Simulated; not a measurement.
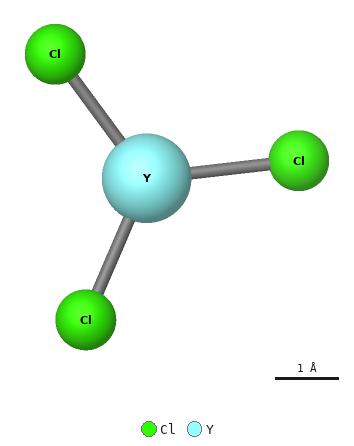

**Figure 1.** The input geometry (ball-and-stick view, seen on its broad side). Sticks mark near contacts. Bond lengths as drawn: Cl–Y 2.46 Å.

Geometry relaxation of YCl3 (charge +1)

- system: YCl3, charge +1, multiplicity 2
- method: HF/STO-3G, UHF

The geometry was optimised with HF/STO-3G. Figures and captions count atoms from 1; the log counts them from 0 in places.

**Input file**
```yaml
crystal:
  periodic: [false, false, false]
  atoms:
    - symbol: Cl
      position_ang: [-1.832184, -1.003672, 1.300387]
    - symbol: Y
      position_ang: [-0.000006, 0.000017, 0.000030]
    - symbol: Cl
      position_ang: [2.316883, -0.746911, 0.359632]
    - symbol: Cl
      position_ang: [-0.484712, 1.750566, -1.660039]
basis:
  gaussian:
    orbitals: STO-3G
total_charge: 1
magnetization:
  spin_polarized: true
  initial_magnetization: 1
hamiltonian:
  xc: hf
relax: {}
```

Run on 1 thread of Arm Neoverse V2, 24 GiB of memory available, shared host.

Command:
```bash
dft run job.yaml --threads 1 --pin off --max-ram 3480MiB --events-out events.jsonl --progress --plain --runs-dir runs
```

**The program's output**
```
The last accepted step is kept in runs//last_step.txt (removed where the run ends without a failure and the disk answers)
Functional definition: HF
  name "HF"
  exchange = exact_x
  correlation = 0
670 factors; integrals over basis functions are off by at most 2.5e-5 eV
mean field evaluation 1: about -126836.5512 eV, gradient 1.4e1 eV
mean field evaluation 2: about -126836.5570 eV, gradient 1.4e1 eV
mean field evaluation 4: about -126839.1968 eV, gradient 1.0e0 eV
mean field evaluation 8: about -126839.2346 eV, gradient 1.3e-1 eV
mean field evaluation 16: about -126839.5555 eV, gradient 1.1e-5 eV
mean field evaluation 32: about -126839.3831 eV, gradient 1.6e-1 eV
mean field evaluation 64: about -126839.5491 eV, gradient 3.6e-1 eV
mean field evaluation 96: about -126838.3500 eV, gradient 1.2e-1 eV
mean field evaluation 128: about -126839.3813 eV, gradient 4.1e-1 eV
mean field evaluation 160: about -126839.3831 eV, gradient 1.6e-1 eV
mean field evaluation 192: about -126839.2859 eV, gradient 1.4e-1 eV
mean field evaluation 224: about -126839.2194 eV, gradient 1.9e-2 eV
mean field -126839.55487176 eV, -4661.2676665989 hartree, gradient 7.0e-6 eV, S^2 0.753372; 8 other end points of the search recorded, 0 dependent functions left out
the calculation of the forces begins
reference -126839.55487176 eV, -4661.2676665989 hartree; 45, 44 occupied and 9, 10 virtual orbitals, 670 factors
relax step   1: F+E_penalty+E_count = -126839.55487176 eV  Δ(F+E_penalty+E_count) = +0.000e0 eV  max|allowed force component| = 3.854e0 eV/Å  Δτ_max = 0.0000 Å  (491 SCF iters, accepted)
these checks for a lower state are left out or cut short: starts, cluster_reference, orbital_swaps, neighbouring_geometries, increment
670 factors; integrals over basis functions are off by at most 2.5e-5 eV
mean field evaluation 256: about -126840.1503 eV, gradient 2.8e-2 eV
mean field -126840.15026309 eV, -4661.2895468267 hartree, gradient 7.3e-6 eV, S^2 0.751152; 1 other end points of the search recorded, 0 dependent functions left out
the calculation of the forces begins
reference -126840.15026309 eV, -4661.2895468267 hartree; 45, 44 occupied and 9, 10 virtual orbitals, 670 factors
relax step   2: F+E_penalty+E_count = -126840.15026309 eV  Δ(F+E_penalty+E_count) = -5.954e-1 eV  max|allowed force component| = 1.512e0 eV/Å  Δτ_max = 0.1949 Å  (52 SCF iters, accepted)
these checks for a lower state are left out or cut short: starts, cluster_reference, orbital_swaps, neighbouring_geometries, increment
670 factors; integrals over basis functions are off by at most 2.5e-5 eV
mean field -126840.28191946 eV, -4661.2943851093 hartree, gradient 6.5e-6 eV, S^2 0.751238; 0 other end points of the search recorded, 0 dependent functions left out
the calculation of the forces begins
reference -126840.28191946 eV, -4661.2943851093 hartree; 45, 44 occupied and 9, 10 virtual orbitals, 670 factors
relax step   3: F+E_penalty+E_count = -126840.28191946 eV  Δ(F+E_penalty+E_count) = -1.317e-1 eV  max|allowed force component| = 2.790e-1 eV/Å  Δτ_max = 0.1528 Å  (34 SCF iters, accepted)
these checks for a lower state are left out or cut short: starts, cluster_reference, orbital_swaps, neighbouring_geometries, increment
670 factors; integrals over basis functions are off by at most 2.7e-5 eV
mean field -126840.30156727 eV, -4661.2951071528 hartree, gradient 9.0e-6 eV, S^2 0.751373; 0 other end points of the search recorded, 0 dependent functions left out
the calculation of the forces begins
reference -126840.30156727 eV, -4661.2951071528 hartree; 45, 44 occupied and 9, 10 virtual orbitals, 670 factors
relax step   4: F+E_penalty+E_count = -126840.30156727 eV  Δ(F+E_penalty+E_count) = -1.965e-2 eV  max|allowed force component| = 5.565e-1 eV/Å  Δτ_max = 0.1952 Å  (38 SCF iters, accepted)
these checks for a lower state are left out or cut short: starts, cluster_reference, orbital_swaps, neighbouring_geometries, increment
670 factors; integrals over basis functions are off by at most 2.7e-5 eV
mean field evaluation 288: about -126840.3168 eV, gradient 3.1e-2 eV
mean field -126840.31682504 eV, -4661.2956678655 hartree, gradient 8.7e-6 eV, S^2 0.751348; 0 other end points of the search recorded, 0 dependent functions left out
the calculation of the forces begins
reference -126840.31682504 eV, -4661.2956678655 hartree; 45, 44 occupied and 9, 10 virtual orbitals, 670 factors
relax step   5: F+E_penalty+E_count = -126840.31682504 eV  Δ(F+E_penalty+E_count) = -1.526e-2 eV  max|allowed force component| = 3.499e-2 eV/Å  Δτ_max = 0.0373 Å  (36 SCF iters, accepted)
these checks for a lower state are left out or cut short: starts, cluster_reference, orbital_swaps, neighbouring_geometries, increment
670 factors; integrals over basis functions are off by at most 2.7e-5 eV
mean field -126840.31696157 eV, -4661.2956728831 hartree, gradient 8.5e-6 eV, S^2 0.751354; 0 other end points of the search recorded, 0 dependent functions left out
the calculation of the forces begins
reference -126840.31696157 eV, -4661.2956728831 hartree; 45, 44 occupied and 9, 10 virtual orbitals, 670 factors
relax step   6: F+E_penalty+E_count = -126840.31696157 eV  Δ(F+E_penalty+E_count) = -1.365e-4 eV  max|allowed force component| = 1.562e-2 eV/Å  Δτ_max = 0.0026 Å  (31 SCF iters, accepted)
these checks for a lower state are left out or cut short: starts, cluster_reference, orbital_swaps, neighbouring_geometries, increment
670 factors; integrals over basis functions are off by at most 2.7e-5 eV
mean field -126840.31698955 eV, -4661.2956739112 hartree, gradient 8.5e-6 eV, S^2 0.751358; 0 other end points of the search recorded, 0 dependent functions left out
the calculation of the forces begins
reference -126840.31698955 eV, -4661.2956739112 hartree; 45, 44 occupied and 9, 10 virtual orbitals, 670 factors
relax step   7: F+E_penalty+E_count = -126840.31698955 eV  Δ(F+E_penalty+E_count) = -2.798e-5 eV  max|allowed force component| = 2.316e-4 eV/Å  Δτ_max = 0.0015 Å  (32 SCF iters, accepted)
670 factors; integrals over basis functions are off by at most 2.7e-5 eV
mean field evaluation 320: about -126839.9727 eV, gradient 4.2e0 eV
mean field evaluation 352: about -126840.2024 eV, gradient 7.3e-1 eV
mean field evaluation 384: about -126840.3170 eV, gradient 5.3e-3 eV
```

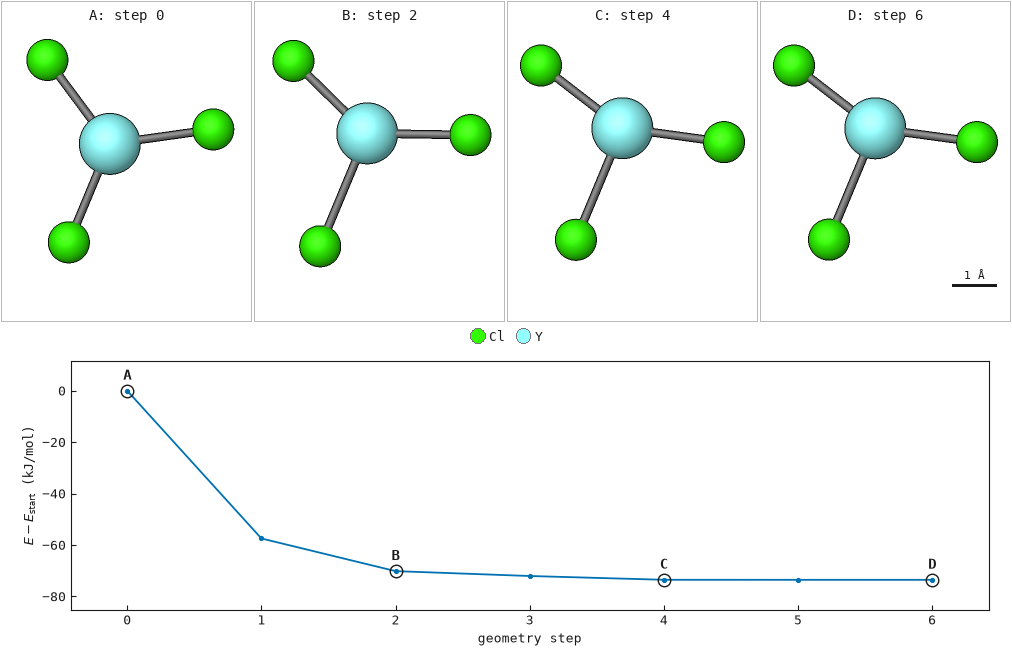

**Figure 2.** Frames of the relaxation (ball-and-stick view, seen at a tilt) above the curves, on which the letters mark them (the first geometry is step 0 here and step 1 in the log).

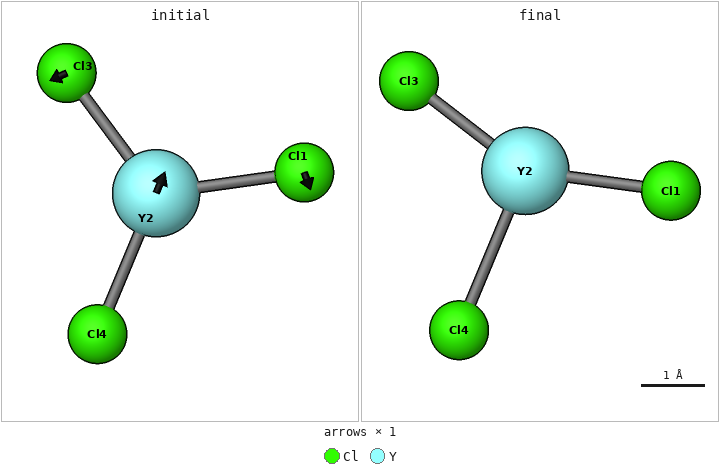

**Figure 3.** Before (left) and after (right) the relaxation, at one scale (ball-and-stick view, seen at a tilt). The black arrows give the displacements, at true length. The largest move after the best rigid fit is that of Y2, 0.39 Å. By element the largest moves are Y 0.39 Å, Cl 0.32 Å. Among the contacts that change: Y2–Cl4 2.461 → 2.781 Å, Cl1–Y2 2.461 → 2.429 Å. Among the angles that change: Cl1–Y2–Cl3 120.0° → 150.8°, Cl1–Y2–Cl4 120.0° → 104.6°. The energy falls by 73.5 kJ/mol in 6 geometry steps. Largest force component: 3.9 eV/Å at the start, 0.00023 eV/Å at the end. (Atoms are counted from 1 in the order of the input.)

```
mean field -126840.31698955 eV, -4661.2956739112 hartree, gradient 8.5e-6 eV, S^2 0.751358; 4 other end points of the search recorded, 0 dependent functions left out
the calculation of the forces begins
reference -126840.31698955 eV, -4661.2956739112 hartree; 45, 44 occupied and 9, 10 virtual orbitals, 670 factors
Total energy: -126840.31698955 eV, -4661.2956739112 hartree
Atom 0 at    -2.090492    -0.853969     1.194267 Å, force    -0.000106    -0.000156     0.000173 eV/Å
Atom 1 at     0.076651    -0.276829     0.262538 Å, force    -0.000017     0.000063    -0.000061 eV/Å
Atom 2 at     2.484993    -0.570828     0.156835 Å, force     0.000188    -0.000138     0.000107 eV/Å
Atom 3 at    -0.471170     1.701626    -1.613630 Å, force    -0.000065     0.000232    -0.000219 eV/Å
Dipole moment:    -0.139436     0.503608    -0.477519 e Å
```

**Trajectory as extended XYZ (Å, eV, eV/Å), 7 frames, from step=1 to step=7**
```
4
Properties=species:S:1:pos:R:3:forces:R:3 step=1 energy=-126839.55487
Cl   -1.8322   -1.0037    1.3004    0.3659   0.4768  -0.5344
Y     0.0000    0.0000    0.0000    1.0672  -3.8544   3.6551
Cl    2.3169   -0.7469    0.3596   -0.6131   0.4162  -0.3124
Cl   -0.4847    1.7506   -1.6600   -0.8200   2.9615  -2.8084
4
Properties=species:S:1:pos:R:3:forces:R:3 step=2 energy=-126840.15026
Cl   -1.8403   -0.9924    1.2906   -1.3146  -0.4438   0.6584
Y     0.0384   -0.1387    0.1315   -0.2265   0.8183  -0.7760
Cl    2.3186   -0.7351    0.3476    1.5119  -0.2689   0.0175
Cl   -0.5167    1.8662   -1.7697    0.0292  -0.1056   0.1002
4
Properties=species:S:1:pos:R:3:forces:R:3 step=3 energy=-126840.28192
Cl   -1.9875   -0.9536    1.2763    0.1989   0.1594  -0.1913
Y     0.0518   -0.1872    0.1776    0.0407  -0.1471   0.1395
Cl    2.4397   -0.6796    0.2725   -0.2790   0.1299  -0.0830
Cl   -0.5041    1.8204   -1.7263    0.0394  -0.1422   0.1349
4
Properties=species:S:1:pos:R:3:forces:R:3 step=4 energy=-126840.30157
Cl   -2.1272   -0.8461    1.1925    0.5079   0.1208  -0.2040
Y     0.0806   -0.2912    0.2762    0.0314  -0.1136   0.1077
Cl    2.5162   -0.5587    0.1397   -0.5565   0.0549   0.0374
Cl   -0.4696    1.6961   -1.6084    0.0172  -0.0620   0.0588
4
Properties=species:S:1:pos:R:3:forces:R:3 step=5 energy=-126840.31683
Cl   -2.0910   -0.8544    1.1948    0.0000  -0.0013   0.0013
Y     0.0772   -0.2789    0.2645   -0.0097   0.0350  -0.0332
Cl    2.4857   -0.5712    0.1571    0.0007  -0.0012   0.0011
Cl   -0.4720    1.7045   -1.6164    0.0090  -0.0325   0.0308
4
Properties=species:S:1:pos:R:3:forces:R:3 step=6 energy=-126840.31696
Cl   -2.0907   -0.8540    1.1943   -0.0025  -0.0014   0.0018
Y     0.0769   -0.2778    0.2635   -0.0043   0.0156  -0.0148
Cl    2.4852   -0.5708    0.1568    0.0032  -0.0010   0.0005
Cl   -0.4715    1.7027   -1.6146    0.0037  -0.0132   0.0125
4
Properties=species:S:1:pos:R:3:forces:R:3 step=7 energy=-126840.31699
Cl   -2.0905   -0.8540    1.1943   -0.0001  -0.0002   0.0002
Y     0.0767   -0.2768    0.2625    0.0000   0.0001  -0.0001
Cl    2.4850   -0.5708    0.1568    0.0002  -0.0001   0.0001
Cl   -0.4712    1.7016   -1.6136   -0.0001   0.0002  -0.0002
```

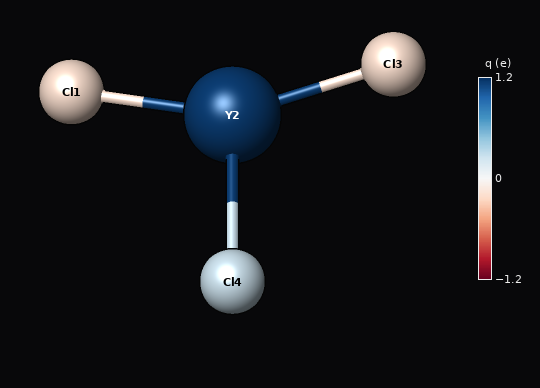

**Figure 4.** Mulliken charges, as the colour of each atom (ball-and-stick view, seen at a tilt; atoms are numbered from 1 in the order of the input). By element: Cl −0.19 to +0.25 and Y +1.14 e.

**Summary**

```json
{"quantity": "outcome", "value": "converged"}
{"quantity": "total energy", "value": "−4661.295674 hartree"}
{"quantity": "basis functions", "value": "54"}
{"quantity": "largest force", "value": "0.000 eV/Å"}
{"quantity": "⟨S²⟩", "value": "0.751"}
{"quantity": "SCF solution under orbital rotations", "value": "stable"}
{"quantity": "wall time", "value": "24 s"}
{"quantity": "peak memory", "value": "0.2 GiB"}
```
